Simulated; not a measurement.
## Electronic structure of Cs3HfC in real space

Input file:

```
crystal:
  lattice:
    - [6.5400465902, 0.0, 0.0]
    - [0.0, 6.5400465902, 0.0]
    - [0.0, 0.0, 6.5400465902]
  atoms:
    - { symbol: Cs, position: [0.0, 0.5, 0.5] }
    - { symbol: Cs, position: [0.5, 0.0, 0.5] }
    - { symbol: Cs, position: [0.5, 0.5, 0.0] }
    - { symbol: Hf, position: [0.5, 0.5, 0.5] }
    - { symbol: C, position: [0.0, 0.0, 0.0] }
basis:
  ecutwfc: 420
kpoints:
  mp_grid: { grid: [6, 6, 6] }
hamiltonian:
  xc: pbe
scf:
  occupations: { method: gaussian, width: 0.1 }
output:
  forces: true
  stress: true
  eigenvalues: true
  write_density: true
  write_potential: true
  elf: true
  volumetric_format: npy
relax:
  adjacent_minimum: "off"
  f_tol: 0.01
  max_steps: 80
  cell: { stress_tol: 0.05 }
```

Launched as:

```sh
dft run input.yaml --threads 1 --pin off --max-ram 2560MiB --backend cpu --events-out ev --progress --plain --runs-dir out
```

Below, planes, directions and counts refer to the conventional cell (a = 6.70 Å, b = 6.70 Å, c = 6.70 Å, α = 90.00°, β = 90.00°, γ = 90.00°).

The fields are those of the run's last geometry, not of the input's.

Space group Pm-3m; a structure generated by program, which may or may not match a known phase; computed without spin polarisation.

Theory: DFT PBE, scalar-relativistic, plane waves, PAW.

In a PAW calculation such maps are meaningful between the atoms, not at the nuclei.

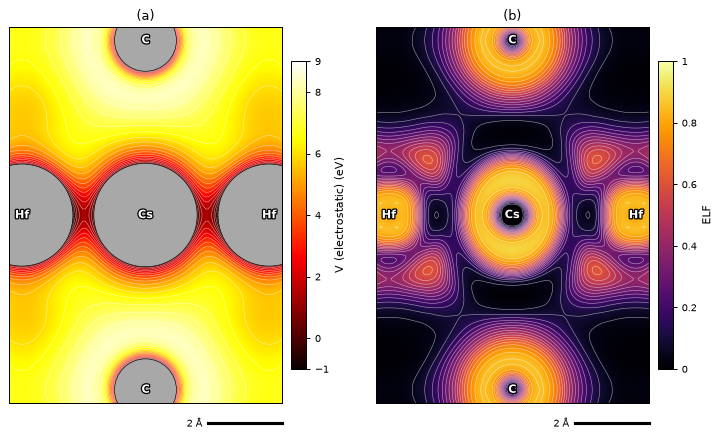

Figure 1. (a) electrostatic potential (local pseudopotential plus Hartree) felt by an electron; (b) ELF on the (101) plane of the conventional cell. Grey discs cover the atomic cores in the potential map.

> Read the bonding off the picture.

The plane passes through Cs, Hf and C nuclei.
Cs–Hf (3.35 Å): the ELF is about 0.10 at the midpoint; no shared electron pair shows on this line.
The features right at Cs and Hf lie inside the PAW spheres, where the map follows smoothed inner orbitals and isn't to be read closely.
Outside the cores the potential energy rises away from the atoms and is highest about 1.6 Å from the nearest atoms; its zero is arbitrary.

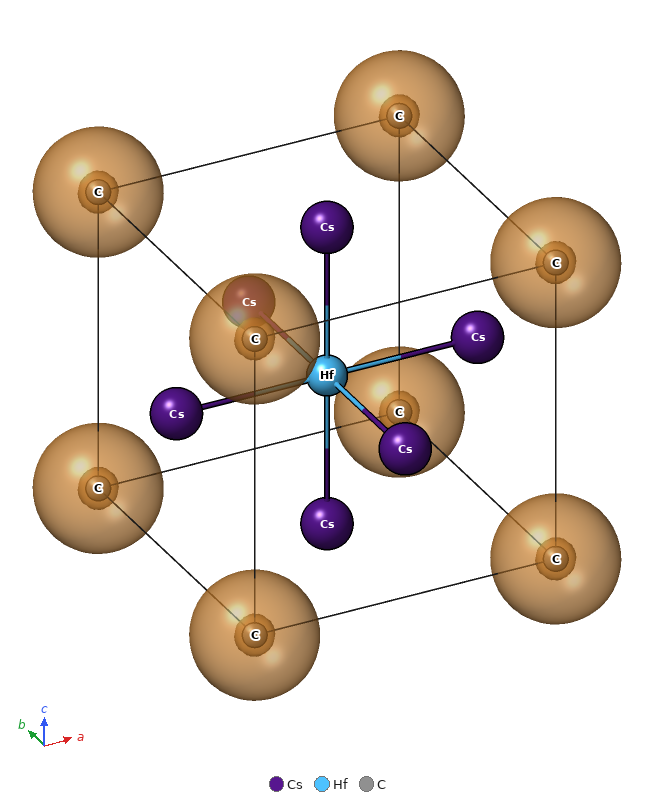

Figure 2. Isosurface of the ELF at 0.65 (orange), seen at an oblique angle. Only the valence region is drawn (cores and ρ < 0.01 e/Å³ removed). Sticks mark near contacts.

> Identify the bonds, lone pairs and shells in this picture.

The surface consists of one region wrapped around C (its valence shell), counted in one cell of 5 atoms. Regions shared between cells count once.

> Metal or insulator at this level of theory?

It is gapless in this calculation (a metal or semimetal).

The PBE cell relaxation behind this (5 atoms in its input) took 3.4 min (wall time) on one thread of Intel Xeon at 2.5 GHz (Skylake/Cascade Lake), with a peak memory of 0.62 GiB. The host was shared with other jobs. The program was a development build.
